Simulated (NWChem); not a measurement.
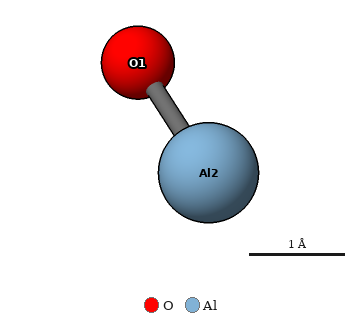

*The structure as given in the input (ball-and-stick view, seen at an oblique angle; atoms are numbered from 1 in the order of the input). Sticks mark near contacts.*

**Run report: AlO, energy and gradient calculation**

- system: AlO (oxoaluminum), multiplicity 2, SMILES [O]=[Al]
- method: SVWN5/def2-TZVPD, UKS (NWChem 7.3.0)

The geometry comes from this level: PBE0-D4/def2-TZVP.

## Input
```
start test
title "oxoaluminum"
memory total 2200 mb
geometry units angstrom noautosym nocenter noautoz
  load format xyz test.xyz
end
basis "ao basis" spherical bse
  * library def2-TZVPD
end
dft
  xc slater vwn_5
  mult 2
  grid fine
  convergence energy 1e-08
  maxiter 100
  mulliken
  print low
end
task dft gradient
```

## File test.xyz
```
2
oxoaluminum
O      0.000000     0.000000    -0.024920
Al     0.000000     0.000000     1.594970
```

Command:
```bash
nwchem test.nw > test.out
```

## Log
```
Northwest Computational Chemistry Package (NWChem) 7.3.0
             --------------------------------------------------------

           Job information
           ---------------

    nwchem branch   = 7.3.0
    use scalapack   = T
    input           = test.nw
    prefix          = test.
    data base       = ./test.db
    status          = startup
    nproc           =        1

           Memory information
           ------------------

    heap     =     72089598 doubles =      550.0 Mbytes
    stack    =     72089595 doubles =      550.0 Mbytes
    global   =    144179200 doubles =     1100.0 Mbytes (distinct from heap & stack)
    total    =    288358393 doubles =     2200.0 Mbytes
    verify   = yes
    hardfail = no

           Directory information
           ---------------------

  0 permanent = .
  0 scratch   = .

                                NWChem Input Module
                                -------------------

                                    oxoaluminum
                                    -----------

 Scaling coordinates for geometry "geometry" by  1.889725989
 (inverse scale =  0.529177249)

                             Geometry "geometry" -> ""
                             -------------------------

 Output coordinates in angstroms (scale by  1.889725989 to convert to a.u.)

  No.       Tag          Charge          X              Y              Z
 ---- ---------------- ---------- -------------- -------------- --------------
    1 O                    8.0000     0.00000000     0.00000000    -0.02492000
    2 Al                  13.0000     0.00000000     0.00000000     1.59497000

      Atomic Mass
      -----------

      O                 15.994910
      Al                26.981540

 Effective nuclear repulsion energy (a.u.)      33.9741796640

            Nuclear Dipole moment (a.u.)
            ----------------------------
        X                 Y               Z
 ---------------- ---------------- ----------------
     0.0000000000     0.0000000000    38.8059956070

            XYZ format geometry
            -------------------
     2
 geometry
 O                     0.00000000     0.00000000    -0.02492000
 Al                    0.00000000     0.00000000     1.59497000

 ==============================================================================
                                internuclear distances
 ------------------------------------------------------------------------------
       center one      |      center two      | atomic units |  angstroms
 ------------------------------------------------------------------------------
    2 Al               |   1 O                |     3.06115  |     1.61989
 ------------------------------------------------------------------------------
                         number of included internuclear distances:          1
 ==============================================================================

 Summary of "ao basis" -> "" (spherical)
 ------------------------------------------------------------------------------
       Tag                 Description            Shells   Functions and Types
 ---------------- ------------------------------  ------  ---------------------
 *                         def2-TZVPD                 on all atoms

                                 NWChem DFT Module
                                 -----------------

                                    oxoaluminum

                      Basis "ao basis" -> "ao basis" (spherical)
                      -----
  [basis functions not shown]

 Summary of "ao basis" -> "ao basis" (spherical)
 ------------------------------------------------------------------------------
       Tag                 Description            Shells   Functions and Types
 ---------------- ------------------------------  ------  ---------------------
 O                         def2-TZVPD               14       40   6s4p3d1f
 Al                        def2-TZVPD               15       43   6s5p3d1f

  Caching 1-el integrals
   Time after variat. SCF:      1.0

     ---------------------------------------------
      Total Density - Mulliken Population Analysis
     ---------------------------------------------

    Atom       Charge   Shell Charges
 -----------   ------   -------------------------------------------------------
    1 O    8     9.13   0.79  1.18  0.62  1.02  0.24 -0.03  2.12  2.30  0.88  0.00  0.00  0.01 -0.00  0.00
    2 Al  13    11.87   2.00  0.65  1.33  0.78  0.53  0.03  2.90  2.28  0.82  0.32  0.07  0.10  0.03  0.00  0.03

     --------------------------------------------
      Spin Density - Mulliken Population Analysis
     --------------------------------------------

    Atom       Charge   Shell Charges
 -----------   ------   -------------------------------------------------------
    1 O    8     0.14   0.00 -0.00  0.00  0.00 -0.00  0.00  0.07  0.06 -0.00 -0.01  0.00 -0.00  0.01  0.00
    2 Al  13     0.86   0.00  0.01 -0.01  0.30  0.40  0.03  0.00  0.00  0.00  0.09  0.02  0.01  0.00 -0.00  0.00
   Time prior to 1st pass:      1.0

           Memory utilization after 1st SCF pass:
           Heap Space remaining (MW):       37.85            37852278
          Stack Space remaining (MW):       72.09            72088788

   convergence    iter        energy       DeltaE   RMS-Dens  Diis-err    time
 ---------------- ----- ----------------- --------- --------- ---------  ------
 d= 0,ls=0.0,diis     1   -315.8291251786 -3.50D+02  2.48D-02  6.23D-01     3.0
                                                     1.73D-02  6.23D-01
 d= 0,ls=0.0,diis     2   -308.8362565772  6.99D+00  2.42D-02  5.85D+00     4.7
                                                     1.77D-02  5.05D+00
 d= 0,ls=0.0,diis     3   -315.8722129896 -7.04D+00  1.79D-03  4.07D-01     6.7
                                                     2.51D-03  4.05D-01
 d= 0,ls=0.0,diis     4   -316.0377607197 -1.66D-01  2.40D-03  5.13D-02     8.5
                                                     5.38D-03  5.58D-02
 d= 0,ls=0.0,diis     5   -316.0623091995 -2.45D-02  7.97D-04  3.36D-02    10.4
                                                     9.28D-04  3.02D-02
  Resetting Diis
 d= 0,ls=0.0,diis     6   -316.0763194599 -1.40D-02  1.84D-04  1.12D-02    12.3
                                                     1.43D-04  1.02D-02
 d= 0,ls=0.0,diis     7   -316.0784227071 -2.10D-03  1.84D-03  6.69D-03    14.4
                                                     3.86D-03  6.33D-03
 d= 0,ls=0.0,diis     8   -316.0087241623  6.97D-02  1.36D-03  1.59D-01    16.4
                                                     2.94D-03  1.63D-01
 d= 0,ls=0.0,diis     9   -316.0813151386 -7.26D-02  1.41D-04  5.61D-04    18.1
                                                     3.66D-04  6.57D-04
 d= 0,ls=0.0,diis    10   -316.0816706368 -3.55D-04  4.31D-05  5.31D-05    20.1
                                                     4.98D-05  4.26D-05
 d= 0,ls=0.0,diis    11   -316.0816959268 -2.53D-05  8.17D-06  7.41D-07    22.1
                                                     4.92D-06  3.09D-07
 d= 0,ls=0.0,diis    12   -316.0816962194 -2.93D-07  1.81D-06  4.77D-08    23.9
                                                     4.04D-06  1.08D-07
 d= 0,ls=0.0,diis    13   -316.0816962693 -4.99D-08  1.30D-07  2.70D-09    26.0
                                                     6.51D-07  4.08D-09
 d= 0,ls=0.0,diis    14   -316.0816962710 -1.70D-09  1.27D-08  1.71D-11    27.9
                                                     3.79D-08  2.03D-11

         Total DFT energy =     -316.081696270987
      One electron energy =     -508.600986054011
           Coulomb energy =      184.110755261362
    Exchange-Corr. energy =      -25.565645142370
 Nuclear repulsion energy =       33.974179664032

 Numeric. integr. density =       21.000000001863

     Total iterative time =     27.0s

     ---------------------------------------------
      Total Density - Mulliken Population Analysis
     ---------------------------------------------

    Atom       Charge   Shell Charges
 -----------   ------   -------------------------------------------------------
    1 O    8     8.21   0.78  1.18  0.61  0.93  0.28 -0.06  1.83  1.75  0.88  0.02  0.00  0.01 -0.00  0.00
    2 Al  13    12.79   2.00  0.63  1.34  1.09  0.54 -0.00  2.94  2.16  0.92  0.71  0.23  0.13  0.05  0.01  0.04

     --------------------------------------------
      Spin Density - Mulliken Population Analysis
     --------------------------------------------

    Atom       Charge   Shell Charges
 -----------   ------   -------------------------------------------------------
    1 O    8     0.34  -0.00 -0.00  0.00  0.00  0.01  0.01  0.18  0.14  0.01 -0.02  0.00  0.00  0.00  0.00
    2 Al  13     0.66   0.00  0.00 -0.00  0.14  0.25 -0.00  0.01 -0.00  0.01  0.22  0.05  0.01 -0.01 -0.00  0.00

     -------------------------------------------
      Total Density - Lowdin Population Analysis
     -------------------------------------------

    Atom       Charge   Shell Charges
 -----------   ------   -------------------------------------------------------
    1 O    8     8.57   0.87  1.09  0.57  0.64  0.33  0.13  1.69  1.76  1.06  0.30  0.00  0.01  0.11  0.00
    2 Al  13    12.43   2.00  0.85  1.08  0.52  0.34  0.14  2.74  2.25  1.01  0.66  0.30  0.15  0.19  0.03  0.18

     ------------------------------------------
      Spin Density - Lowdin Population Analysis
     ------------------------------------------

    Atom       Charge   Shell Charges
 -----------   ------   -------------------------------------------------------
    1 O    8     0.40   0.00  0.00  0.00  0.00  0.00  0.03  0.17  0.15  0.00  0.02  0.00 -0.00  0.02  0.00
    2 Al  13     0.60   0.00  0.01  0.01  0.10  0.14  0.07  0.01  0.00  0.02  0.20  0.04  0.01 -0.01  0.00  0.00

     --------------------------
     Expectation value of S2:
     --------------------------
      <S2> =      0.7523 (Exact =     0.7500)

                         DFT ENERGY GRADIENTS

    atom               coordinates                        gradient
                 x          y          z           x          y          z
   1 O       0.000000   0.000000  -0.047092   -0.000000   0.000000  -0.003556
   2 Al      0.000000   0.000000   3.014056    0.000000  -0.000000   0.003556

 Task  times  cpu:       43.0s     wall:       43.0s
 Total times  cpu:       43.1s     wall:       43.1s
```

## Results in brief

```json
{"quantity": "outcome", "value": "converged"}
{"quantity": "total energy", "value": "−316.081696 hartree"}
{"quantity": "largest force", "value": "0.183 eV/Å"}
{"quantity": "⟨S²⟩", "value": "0.752"}
{"quantity": "hardware", "value": "1 thread of AMD EPYC 7571, 12 GiB of memory available, shared host"}
{"quantity": "wall time", "value": "44 s"}
{"quantity": "peak memory", "value": "0.12 GiB"}
```
